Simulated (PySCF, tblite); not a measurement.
# C₃H₉P: metal-cation adducts

Wanted: metal-cation adducts for C₃H₉P (`CP(C)C`).

Programs: tblite 0.8.0 and PySCF 2.14.0, with routines of our own; each step states its level. All values are computed. Atoms count from 0.

## Step 1: The starting structure

13 atoms, charge 0, multiplicity 1; geometry from: start built from the parent or by distance geometry.

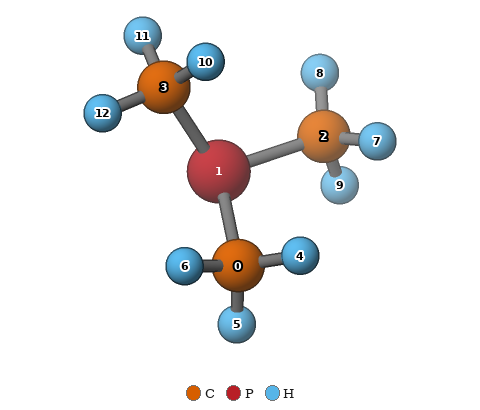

The starting geometry (carbon orange, phosphorus red, hydrogen blue).

## Step 2: Relaxing the molecule with GFN2-xTB

What the job is given:

```
{"job": {"kind": "relax", "xc": "GFN2-xTB", "basis": "xTB"}, "charge": 0, "multiplicity": 1}
C     -0.390400     1.651500     0.335200
P     -0.081600    -0.132900     0.664300
C      1.698600    -0.518700     0.223100
C     -1.311800    -1.147400    -0.254300
H      0.190400     1.910200    -0.542400
H     -0.091700     2.240700     1.216100
H     -1.500000     1.751800     0.142200
H      2.014800     0.021200    -0.709600
H      1.898400    -1.598000     0.189800
H      2.306500    -0.063800     1.030800
H     -1.169400    -1.061300    -1.338700
H     -1.206200    -2.218400     0.115500
H     -2.366300    -0.833700     0.013900
```

The run is started by

```
> OMP_NUM_THREADS=1 python redox_run.py task.json out
```

One launch serves the whole session: the jobs run in the order shown.

The log of the run:

```text
step      E/eV     max force
  0    -367.01148    3.623
  1    -367.29018    2.348
  2    -367.48817    1.038
  3    -367.53789    0.844
  4    -367.58329    0.541
  5    -367.60036    0.561
  6    -367.63548    0.504
  7    -367.66748    0.541
  8    -367.71202    0.681
  9    -367.75000    0.553
 10    -367.77215    0.388
 11    -367.78450    0.363
 12    -367.79830    0.304
 13    -367.81120    0.298
 14    -367.82373    0.293
 15    -367.83257    0.255
 16    -367.83764    0.202
 17    -367.84108    0.175
 18    -367.84444    0.150
 19    -367.84679    0.105
 20    -367.84806    0.089
 21    -367.84897    0.088
 22    -367.85029    0.102
 23    -367.85284    0.159
 24    -367.85673    0.216
 25    -367.86075    0.197
 26    -367.86350    0.119
 27    -367.86505    0.140
 28    -367.86671    0.144
 29    -367.86920    0.123
 30    -367.87172    0.124
 31    -367.87349    0.094
 32    -367.87464    0.077
 33    -367.87558    0.067
 34    -367.87653    0.086
 35    -367.87738    0.093
 36    -367.87809    0.077
 37    -367.87895    0.087
 38    -367.88041    0.116
 39    -367.88292    0.176
 40    -367.88600    0.216
 41    -367.88846    0.196
 42    -367.89044    0.126
 43    -367.89175    0.092
 44    -367.89275    0.078
 45    -367.89386    0.091
 46    -367.89432    0.048
 47    -367.89452    0.045
 48    -367.89470    0.033
 49    -367.89488    0.043
 50    -367.89497    0.026
 51    -367.89499    0.008
```

Relaxation path: (not every step is listed)

| step | energy from step 0 (eV) | largest force (eV/Å) |
| --- | --- | --- |
| 0 | 0.0000 | 3.6228 |
| 1 | -0.2787 | 2.3482 |
| 2 | -0.4767 | 1.0381 |
| 3 | -0.5264 | 0.8437 |
| 4 | -0.5718 | 0.5406 |
| 5 | -0.5889 | 0.5613 |
| 6 | -0.6240 | 0.5039 |
| 7 | -0.6560 | 0.5414 |
| 8 | -0.7005 | 0.6814 |
| 11 | -0.7730 | 0.3626 |
| 14 | -0.8123 | 0.2927 |
| 17 | -0.8296 | 0.1748 |
| 20 | -0.8366 | 0.0889 |
| 23 | -0.8414 | 0.1590 |
| 26 | -0.8520 | 0.1188 |
| 29 | -0.8577 | 0.1230 |
| 32 | -0.8632 | 0.0771 |
| 35 | -0.8659 | 0.0930 |
| 38 | -0.8689 | 0.1162 |
| 41 | -0.8770 | 0.1961 |
| 44 | -0.8813 | 0.0781 |
| 46 | -0.8828 | 0.0477 |
| 47 | -0.8830 | 0.0446 |
| 48 | -0.8832 | 0.0328 |
| 49 | -0.8834 | 0.0425 |
| 50 | -0.8835 | 0.0264 |
| 51 | -0.8835 | 0.0081 |

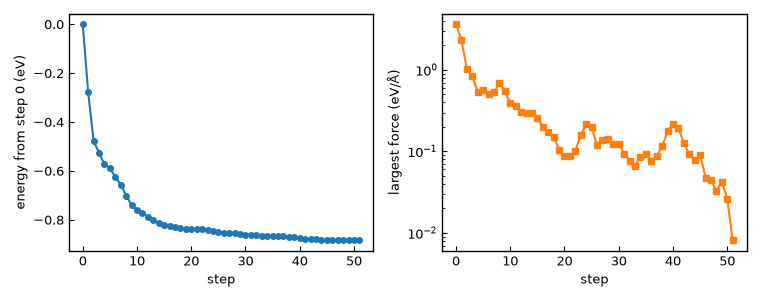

Energy and force, step by step.

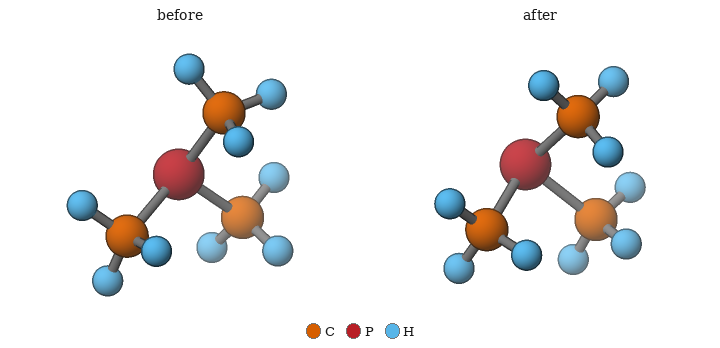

Before and after, at one scale.

Close pairs (by a distance rule), those that changed most:

```csv
bond,before (Å),after (Å),change (Å)
C3–H11,1.138,1.088,-0.050
C3–H12,1.132,1.088,-0.044
C0–H6,1.131,1.088,-0.042
C2–H7,1.123,1.089,-0.034
P1–C2,1.874,1.853,-0.021
C2–H9,1.109,1.088,-0.020
P1–C3,1.840,1.854,+0.013
C0–P1,1.841,1.854,+0.013
```

The next job starts from the end point, and lists it.

## Step 3: Vibrational analysis with GFN2-xTB

What the job is given:

```
{"job": {"kind": "ir", "xc": "GFN2-xTB", "basis": "xTB"}, "charge": 0, "multiplicity": 1}
C     -0.394353     1.538690     0.367778
P     -0.173710    -0.186582     1.008333
C      1.517497    -0.499732     0.317948
C     -1.150312    -1.066431    -0.298473
H     -0.133908     1.606529    -0.688007
H      0.237059     2.215070     0.940660
H     -1.431645     1.838072     0.504513
H      1.562548    -0.267672    -0.745569
H      1.776241    -1.545383     0.472034
H      2.238333     0.114868     0.853434
H     -0.865847    -0.737277    -1.297393
H     -0.981208    -2.137589    -0.207764
H     -2.209472    -0.871590    -0.141542
```

The log of the run:

```text
mode    cm-1     km/mol
  1     148.4      0.00
  2     190.1      0.08
  3     192.1      0.08
  4     253.9      0.11
  5     254.7      0.11
  6     318.7      0.02
  7     681.3      6.18
  8     734.9     30.66
  9     735.5     30.79
 10     791.9      0.00
 11     831.6      5.77
 12     831.9      5.76
 13     925.0     40.40
 14     925.2     40.34
 15     961.3     53.56
 16    1322.1      0.47
 17    1322.5      0.10
 18    1322.5      0.92
 19    1437.9      0.00
 20    1452.7      1.36
 21    1453.0      1.45
 22    1458.8      5.23
 23    1459.0      5.26
 24    1470.8      1.87
 25    2981.0      0.88
 26    2981.5      0.99
 27    2989.1     38.08
 28    3009.2      0.13
 29    3017.6      4.62
 30    3018.1      5.36
 31    3019.4     25.77
 32    3019.9     31.79
 33    3020.4     24.57
ZPE 290.285  H(298)-E 310.441  G(298)-E 215.794 kJ/mol  S 317.45 J/(mol K)
```

Hardware: 1 thread of Arm Neoverse V1, shared host.

The strongest bands and the atoms that carry them (share of the mass-weighted mode):

```csv
cm⁻¹,km/mol,atoms
735,30.7,"P1 29 %, C3 26 %, C0 26 %"
736,30.8,"C2 34 %, P1 29 %"
925,40.4,"H9 19 %, H8 18 %, C2 12 %"
925,40.3,"H5 17 %, H11 16 %, H6 13 %, H12 10 %"
961,53.6,"H4 16 %, H10 15 %, H7 15 %, P1 11 %"
2989,38.1,"H7 35 %, H4 29 %, H10 29 %"
3019,25.8,"H6 49 %, H12 33 %"
3020,31.8,"H9 48 %, H11 22 %, H5 17 %"
```

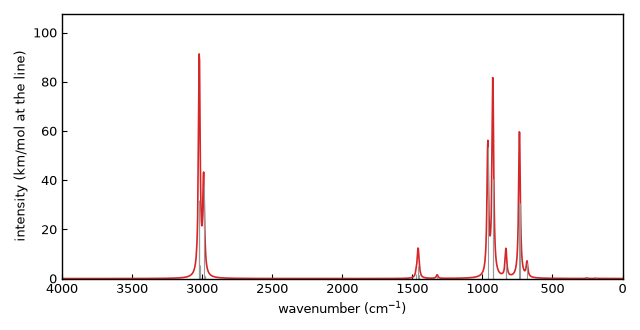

The infrared spectrum from these modes, unscaled. Lines are broadened to a width of 14 cm⁻¹ (Lorentzian).

## Step 4: Optimising the geometry at PBE0-D3(BJ)/def2-SVP

The job, as its differences from that of step 3:

```diff
@@ -1,2 +1,2 @@
-{"job": {"kind": "ir", "xc": "GFN2-xTB", "basis": "xTB"}, "charge": 0, "multiplicity": 1}
+{"job": {"xc": "PBE0", "basis": "def2-SVP", "d3": "d3bj", "grid": 1, "kind": "geom"}, "charge": 0, "multiplicity": 1}
 C     -0.394353     1.538690     0.367778
```

The log of the run:

```text
step   0  E = -460.62851478  max force = 0.009198
step   1  E = -460.62979160  max force = 0.001129
step   2  E = -460.62982243  max force = 0.000161
step   3  E = -460.62982900  max force = 0.000097
optimisation converged
```

Run time: 18 s. Hardware: 1 thread of Arm Neoverse V1, shared host.

Relaxation path:

```csv
step,energy from step 0 (eV),largest force component (eV/Å)
0,0.0000,0.4730
1,-0.0347,0.0581
2,-0.0356,0.0083
3,-0.0358,0.0050
```

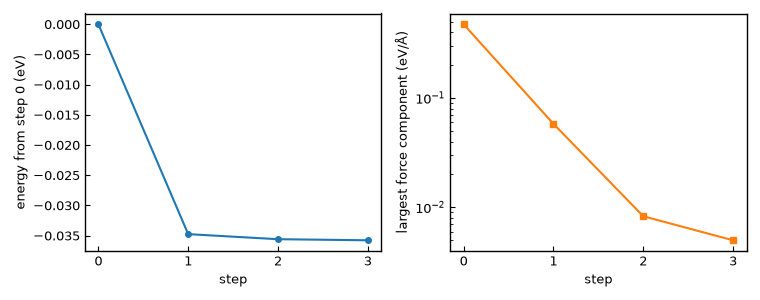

Energy and force, step by step.

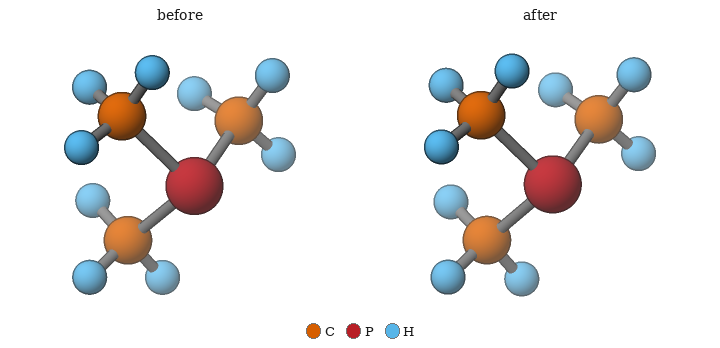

The geometry before (left) and after (right).

Distances of close pairs at the start and the end, largest changes first:

```
  bond  before (Å)  after (Å)  change (Å)
 C2–H7       1.089      1.103      +0.013
 C0–H4       1.090      1.103      +0.013
C3–H10       1.090      1.103      +0.013
 C2–H9       1.088      1.101      +0.013
 C2–H8       1.088      1.101      +0.013
C3–H11       1.088      1.101      +0.013
 C0–H6       1.088      1.101      +0.012
 C0–H5       1.088      1.101      +0.012
```

The end geometry stands in the next job.

```
                         at the end point                value
  point group (found at 0.08 Å tolerance)                  C3v
rotational constants (GHz, main isotopes)  5.761, 5.760, 3.699
                        dipole moment (D)                 1.23
```

## Step 5: Single point (C3H9P): wB97X-D3(BJ)/def2-TZVP

Geometry: PBE0-D3(BJ)/def2-SVP.

What the job is given:

```
{"job": {"kind": "sp", "xc": "wB97X", "basis": "def2-TZVP", "d3": "d3bj", "grid": 2}, "charge": 0, "multiplicity": 1}
C     -0.398746     1.554006     0.367167
P     -0.172143    -0.178340     0.976888
C      1.529649    -0.503326     0.326802
C     -1.158630    -1.077769    -0.304491
H     -0.161512     1.660801    -0.704523
H      0.247167     2.234033     0.943270
H     -1.440932     1.867287     0.532499
H      1.626348    -0.264337    -0.745444
H      1.785211    -1.563090     0.478783
H      2.258772     0.097893     0.891137
H     -0.884412    -0.786905    -1.332289
H     -1.006391    -2.161895    -0.190203
H     -2.229847    -0.875565    -0.152260
```

The log of the run:

```text
coarse grid: 10464 points
cycle   1  E = -461.2456309922  dE =  1.246e-01  |g| = 2.226e-01  |ddm| = 2.382e+00
cycle   2  E = -461.2587800363  dE = -1.315e-02  |g| = 9.201e-02  |ddm| = 2.535e-01
cycle   3  E = -461.2607466982  dE = -1.967e-03  |g| = 3.197e-02  |ddm| = 7.586e-02
cycle   4  E = -461.2610447531  dE = -2.981e-04  |g| = 5.746e-03  |ddm| = 3.868e-02
cycle   5  E = -461.2610600465  dE = -1.529e-05  |g| = 1.508e-03  |ddm| = 1.181e-02
cycle   6  E = -461.2610612268  dE = -1.180e-06  |g| = 4.240e-04  |ddm| = 4.861e-03
final grid: 93904 points
cycle   7  E = -461.2517993778  dE = -3.402e-05  |g| = 2.730e-03  |ddm| = 2.433e-02
cycle   8  E = -461.2518004925  dE = -1.115e-06  |g| = 1.863e-03  |ddm| = 3.364e-03
cycle   9  E = -461.2518012595  dE = -7.670e-07  |g| = 1.815e-04  |ddm| = 1.182e-03
cycle  10  E = -461.2518012762  dE = -1.669e-08  |g| = 5.123e-05  |ddm| = 4.047e-04
cycle  11  E = -461.2518012777  dE = -1.515e-09  |g| = 1.599e-05  |ddm| = 1.336e-04
converged SCF energy = -461.2518012777
```

It took 19 s on 1 thread of Arm Neoverse V1, shared host.

Orbitals, density, ELF and potential are computed afterwards from the orbital file.

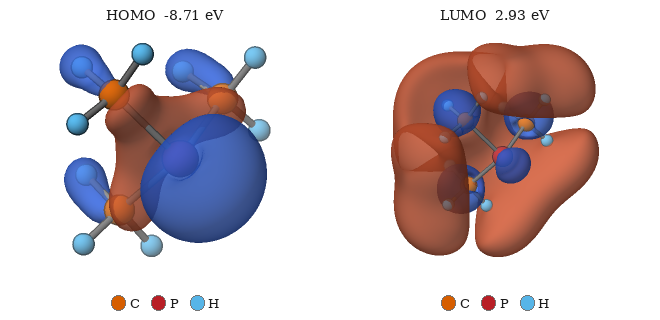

Frontier orbitals at wB97X/def2-TZVP; each surface holds 70 % of the orbital's density, blue and red mark the sign.

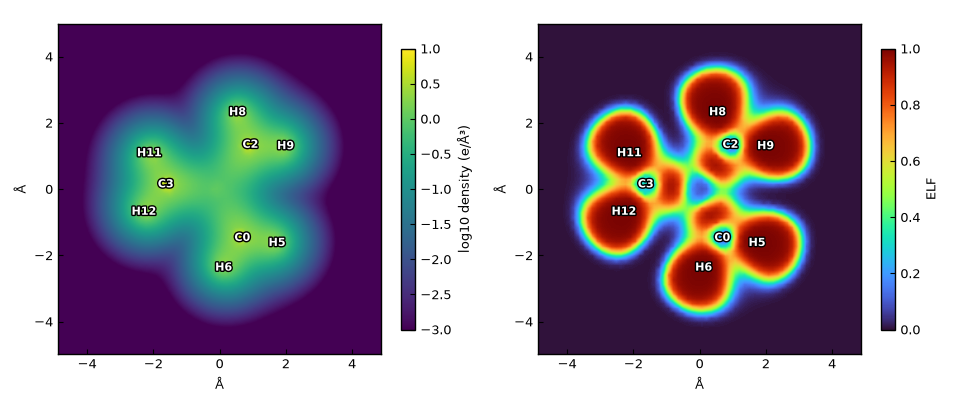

Density (left) and ELF (right) in a plane through or near 9 of the atoms.

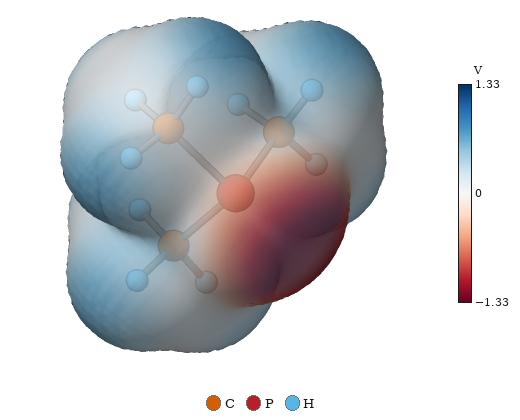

The potential that a unit positive charge feels on the 0.002 e/bohr³ surface, from -1.33 V near P1 to 0.75 V near H6.

## Step 6: Optimising the geometry with GFN2-xTB

This step treats C3H9CsP+, `CP(C)C.[Cs+]`.

What the job is given:

```
{"job": {"kind": "relax", "xc": "GFN2-xTB", "basis": "xTB"}, "charge": 1, "multiplicity": 1}
C     -0.382500     1.547900     0.361900
P     -0.182900    -0.169700     0.953900
C      1.547100    -0.510900     0.330000
C     -1.161100    -1.063100    -0.325100
H     -0.164700     1.657000    -0.693200
H      0.236200     2.232300     0.934500
H     -1.440500     1.873100     0.521500
H      1.637800    -0.255300    -0.740400
H      1.794200    -1.569900     0.477600
H      2.249400     0.095200     0.896400
H     -0.891300    -0.790900    -1.339200
H     -1.014800    -2.168600    -0.190300
H     -2.241000    -0.873200    -0.135700
Cs    -0.724500    -1.101800     4.492300
```

The log of the run:

```text
step      E/eV     max force
  0    -364.32140    1.405
  1    -364.38153    0.437
  2    -364.39283    0.343
  3    -364.39944    0.342
  4    -364.40604    0.337
  5    -364.41606    0.480
  6    -364.43244    0.570
  7    -364.45035    0.460
  8    -364.46433    0.279
  9    -364.47465    0.237
 10    -364.48195    0.300
 11    -364.48670    0.231
 12    -364.48891    0.103
 13    -364.48971    0.079
 14    -364.49039    0.072
 15    -364.49105    0.073
 16    -364.49150    0.051
 17    -364.49178    0.047
 18    -364.49206    0.045
 19    -364.49237    0.063
 20    -364.49262    0.057
 21    -364.49278    0.031
 22    -364.49292    0.030
 23    -364.49312    0.040
 24    -364.49338    0.055
 25    -364.49359    0.046
 26    -364.49367    0.018
 27    -364.49371    0.014
 28    -364.49373    0.014
 29    -364.49376    0.014
 30    -364.49378    0.013
 31    -364.49381    0.016
 32    -364.49385    0.023
 33    -364.49394    0.040
 34    -364.49406    0.051
 35    -364.49420    0.042
 36    -364.49431    0.028
 37    -364.49438    0.027
 38    -364.49446    0.030
 39    -364.49456    0.041
 40    -364.49466    0.033
 41    -364.49472    0.024
 42    -364.49476    0.014
 43    -364.49477    0.014
 44    -364.49479    0.014
 45    -364.49480    0.008
```

Hardware: 1 thread of Arm Neoverse V1, shared host.

Relaxation path: (not every step is listed)

| step | energy from step 0 (eV) | largest force (eV/Å) |
| --- | --- | --- |
| 0 | 0.0000 | 1.4049 |
| 1 | -0.0601 | 0.4366 |
| 2 | -0.0714 | 0.3435 |
| 3 | -0.0780 | 0.3416 |
| 4 | -0.0846 | 0.3374 |
| 5 | -0.0947 | 0.4804 |
| 6 | -0.1110 | 0.5702 |
| 7 | -0.1290 | 0.4599 |
| 8 | -0.1429 | 0.2792 |
| 11 | -0.1653 | 0.2312 |
| 14 | -0.1690 | 0.0724 |
| 17 | -0.1704 | 0.0475 |
| 20 | -0.1712 | 0.0570 |
| 23 | -0.1717 | 0.0398 |
| 26 | -0.1723 | 0.0185 |
| 29 | -0.1724 | 0.0137 |
| 32 | -0.1725 | 0.0235 |
| 35 | -0.1728 | 0.0424 |
| 38 | -0.1731 | 0.0297 |
| 40 | -0.1733 | 0.0331 |
| 41 | -0.1733 | 0.0237 |
| 42 | -0.1734 | 0.0139 |
| 43 | -0.1734 | 0.0136 |
| 44 | -0.1734 | 0.0140 |
| 45 | -0.1734 | 0.0081 |

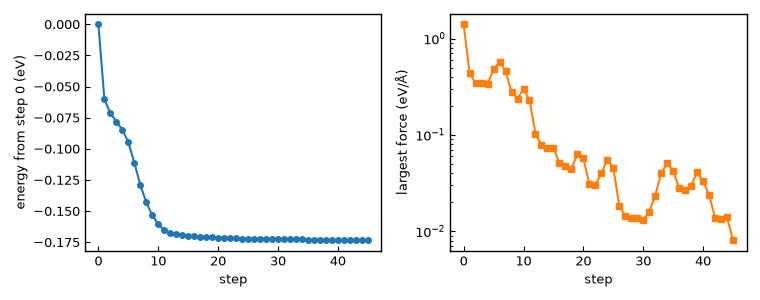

Energy and largest force along the relaxation.

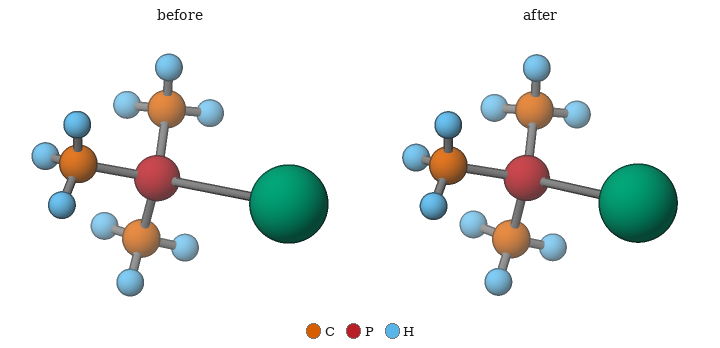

Before and after, at one scale.

Distances of close pairs at the start and the end, largest changes first:

| bond | before (Å) | after (Å) | change (Å) |
| --- | --- | --- | --- |
| P1–Cs13 | 3.699 | 3.274 | -0.425 |
| P1–C2 | 1.870 | 1.831 | -0.039 |
| C3–H11 | 1.123 | 1.090 | -0.033 |
| C0–H6 | 1.118 | 1.090 | -0.029 |
| C3–H12 | 1.113 | 1.090 | -0.023 |
| C2–H7 | 1.104 | 1.092 | -0.013 |
| P1–C3 | 1.841 | 1.831 | -0.010 |
| C0–H4 | 1.083 | 1.091 | +0.009 |

The end geometry stands in the next job.

(Continued in part 2 of 4.)
